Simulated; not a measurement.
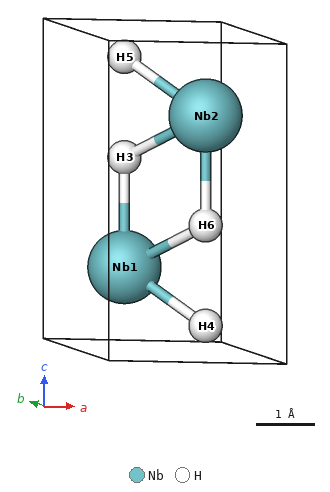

**Figure 1.** The structure as given in the input (ball-and-stick view of the cell of the calculation, seen slightly off an axis; atoms are numbered from 1 in the order of the input).

**Single-point calculation, with input and output: NbH$_{2}$**

The run: single-point calculation of NbH$_{2}$ (P6₃/mmc, 6 atoms in the cell). Method and program: DFT, r2SCAN, plane waves, norm-conserving potentials, spin-orbit coupling.

The structure was made by swapping elements on the sites of another compound; it need not be a known phase.

### Input file
```yaml
crystal:
  lattice:
    - [3.1251336703, 0.0, 0.0]
    - [-1.5625668352, 2.7064451487, 0.0]
    - [0.0, 0.0, 5.6024368113]
  atoms:
    - { symbol: Nb, position: [0.3333333333, 0.6666666667, 0.25] }
    - { symbol: Nb, position: [0.6666666667, 0.3333333333, 0.75] }
    - { symbol: H, position: [0.3333333333, 0.6666666667, 0.59312529] }
    - { symbol: H, position: [0.6666666667, 0.3333333333, 0.09312529] }
    - { symbol: H, position: [0.3333333333, 0.6666666667, 0.90687471] }
    - { symbol: H, position: [0.6666666667, 0.3333333333, 0.40687471] }
kpoints:
  mp_grid: { grid: [12, 12, 8] }
hamiltonian:
  xc: r2scan
  pseudopotentials: { kind: nc, accuracy: standard }
scf:
  occupations: { method: gaussian, width: 0.1 }
output:
  forces: true
  eigenvalues: true
  stress: true
magnetization:
  noncollinear: true
  spin_orbit: true
```

Machine: 1 thread of Arm Neoverse V1, 24 GiB of memory available, shared host.

Run as:
```bash
dft run input.yaml --threads 1 --pin off --max-ram 2560MiB --backend cpu --events-out ev --progress --plain --runs-dir out
```

### Output
```
Error: inconsistent input (magnetization.spin_orbit, hamiltonian.pseudopotentials.kind): true requires a fully-relativistic hamiltonian.pseudopotentials.kind (nc_fr or paw_fr), or kind: all_electron without datasets and paw, which then solves Dirac's equation on LAPW. paw_fr resolves this project's PAW files (source: dft) by j as it reads them
```

### Outcome

```tsv
quantity	value
outcome	refused by the program
space group (tolerance 0.01 Å)	P6₃/mmc (194)
```

Settings chosen away from the usual ones: hamiltonian.pseudopotentials set to {"kind": "paw_fr"}; magnetization set to {"noncollinear": true, "spin_orbit": true}; hamiltonian.pseudopotentials set to {"kind": "nc", "accuracy": "standard"} (from {"kind": "paw_fr"}); basis.ecutwfc removed. The program refused the input: “inconsistent input (magnetization.spin_orbit, hamiltonian.pseudopotentials.kind): true requires a fully-relativistic hamiltonian.pseudopotentials.kind (nc_fr or paw_fr), or kind: all_electron without datasets and paw, which then solves Dirac's equation on LAPW …”

Cost: the run behind this (6 atoms in its input) lasted 0.03 s of wall time on one thread of Arm Neoverse V1. The machine was shared with other jobs. The program was a development build.
